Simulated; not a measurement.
# BrGeH₃: what the fields show

```xyz
5

Ge   -1.0014    0.6795    0.1317
Br    1.0953   -1.0137   -0.4403
H     0.5162   -1.6780   -1.5604
H    -0.7460    0.2218    1.6359
H     0.1357    1.7904    0.2332
```

The product side of a reaction path; geometry: PBE0-D4/def2-TZVP.

Level of theory: RKS PBE0-D4/def2-TZVPP.

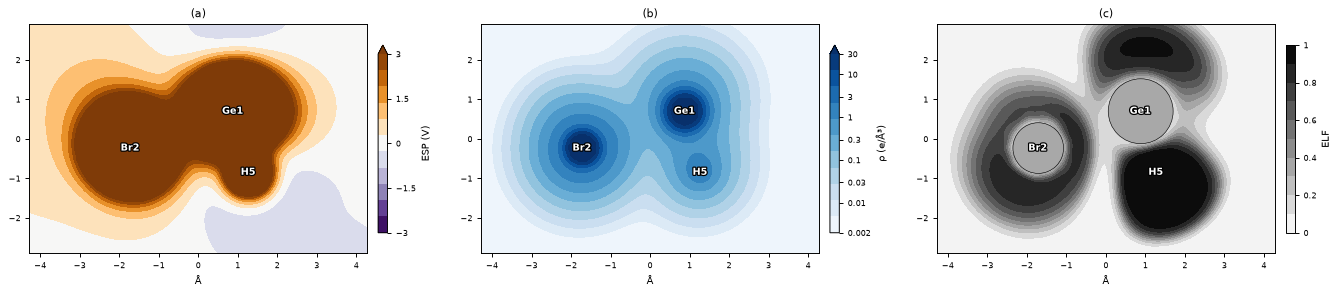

Figure 1. (a) electrostatic potential; (b) electron density; (c) electron localisation function on the plane of atoms Br2, Ge1 and H5. Grey discs cover the atomic cores in the ELF map.

Read the bonding off the picture.

The plane passes through Ge, Br and H nuclei.
Ge–Br (2.76 Å): ρ at the midpoint is about 0.27 e/Å³, with its minimum of 0.23 e/Å³ about 1.2 Å from Ge; the ELF peaks at about 0.85 in the valence shell of Br, 1.0 Å from its nucleus, and is about 0.45 at the midpoint.
Ge–H (1.59 Å): the density is about 0.93 e/Å³ at the midpoint; the ELF climbs to about 1 towards the hydrogen.
The ELF also peaks beside Br2, away from the bonds: lone-pair regions.
In this plane, outside the dense part of the molecule, the potential is most negative (−0.6 V) near H5.

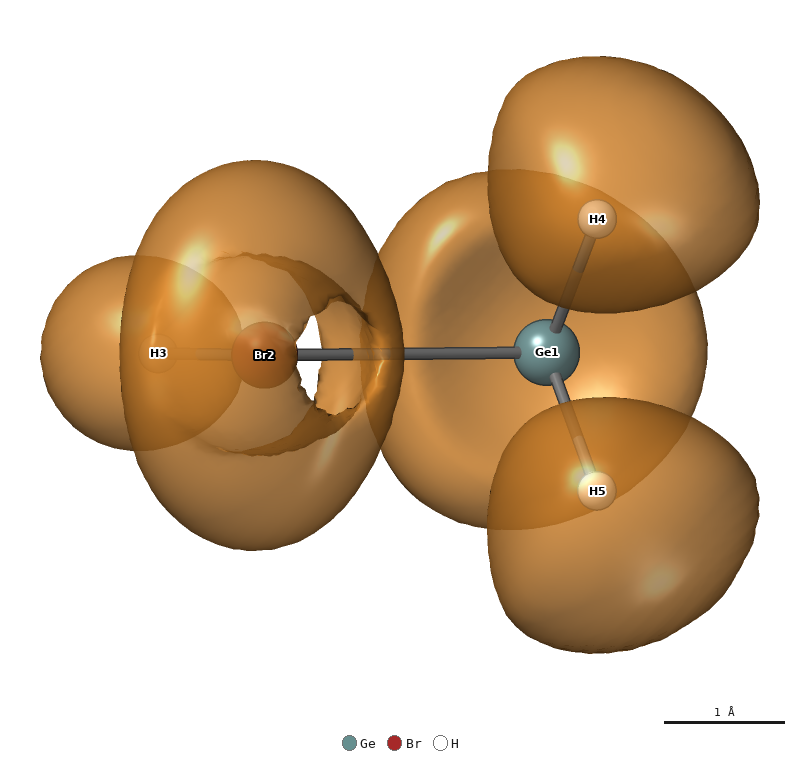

Figure 2. Isosurface of the ELF at 0.75 (orange), seen across its widest extent. Core shells and regions of very low density are left out.

Identify the bonds, lone pairs and shells in this picture.

The surface consists of three regions around hydrogen nuclei, one lobe on Ge, pointing away from the bonds (lone pairs) and one region wrapped around Br (its valence shell).


 Br–H (1.43 Å): the ELF climbs to about 1 towards the hydrogen.

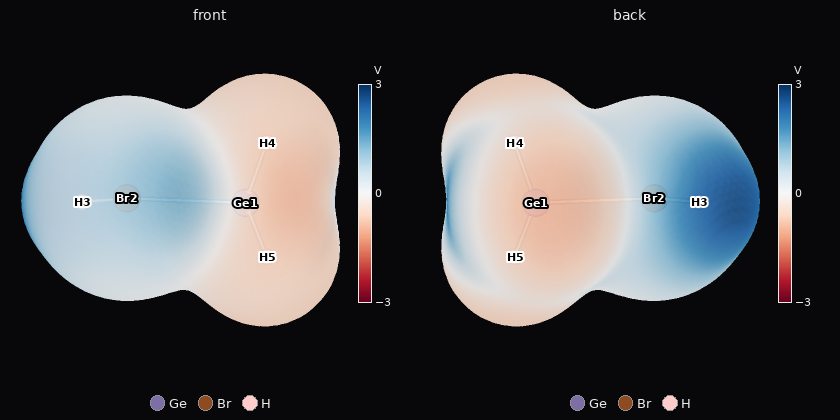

Figure 3. The molecular electrostatic potential painted on the density surface at 0.002 e/bohr³, seen from the front and from behind; red is negative and blue positive.

Describe the electrostatic potential map.

The most negative region (about −0.9 V) lies over H4, the most positive (about +2.6 V) over H3.

The PBE0-D4/def2-TZVPP run behind this (5 atoms in its input) took 1.1 s on 2 threads of Intel Xeon 6975P-C. The command was `dft run in.yaml --threads 2 --pin off --events-out ev --progress --plain --max-ram 4352MiB`. The host was shared, so the time is rough. The program was a development build.
